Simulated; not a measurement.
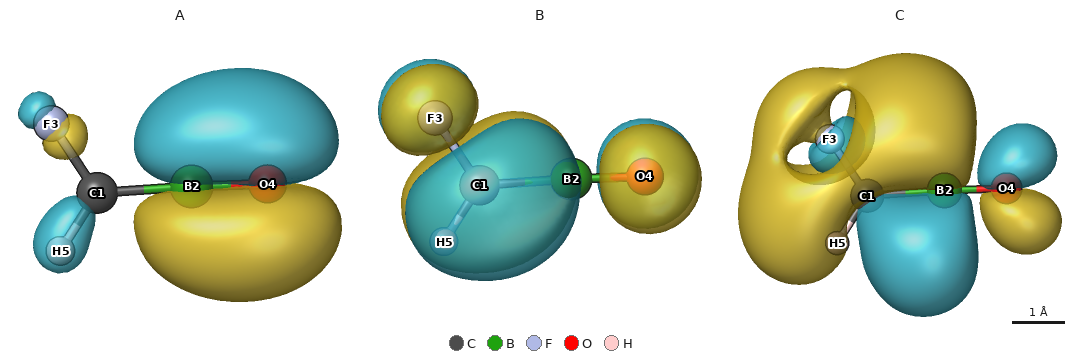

The picture shows: CHBFO (doublet). Three frontier orbitals at ±0.06 Å⁻³ᐟ² (yellow and cyan are the two phases), in no order.

Geometry: r2SCAN-D4/def2-SVP.

Theory: isolated molecule in a Gaussian basis; Kohn-Sham density functional theory, functional PBE0.

```yaml
atoms:
  - { symbol: C, position_ang: [0.5627, 0.8305, -1.0631] }
  - { symbol: B, position_ang: [1.7120, 0.8272, -0.0846] }
  - { symbol: F, position_ang: [0.6249, 0.0716, -2.1539] }
  - { symbol: O, position_ang: [2.6145, 0.8518, 0.7249] }
  - { symbol: H, position_ang: [-0.3599, 1.4137, -0.9736] }
```

> Which picture is the HOMO−1, the HOMO and the LUMO? All are α orbitals.

A is the HOMO−1 (α) (−10.37 eV). Its weight (Hirshfeld) is mainly on O4 (about 75 %) and B2 (about 25 %); it is symmetric in the molecular plane (an in-plane orbital: σ, lone-pair or in-plane π type). B is the HOMO (α) (−7.72 eV). It lies mainly on C1 (about 55 %), F3 (about 15 %), O4 (about 15 %) and B2 (about 10 %); it changes sign across the molecular plane (π type); π-antibonding (a node) across C1–F3 and B2–O4. C is the LUMO (α) (−0.85 eV). It lies mainly on B2 (about 40 %), C1 (about 25 %), O4 (about 15 %), F3 (about 10 %) and H5 (about 10 %); it is symmetric in the molecular plane (an in-plane orbital: σ, lone-pair or in-plane π type).

> What is the gap between the highest occupied and lowest empty α orbitals?

6.87 eV between the orbital energies.

The run behind this (5 atoms in its input) took 16 s on one thread of AMD EPYC (Zen 3). Launch command: `dft run input.yaml --threads 1 --pin off --max-ram 2610MiB --events-out events.jsonl --progress --plain --runs-dir runs`. The host was shared, so the time is rough. The program was a development build.
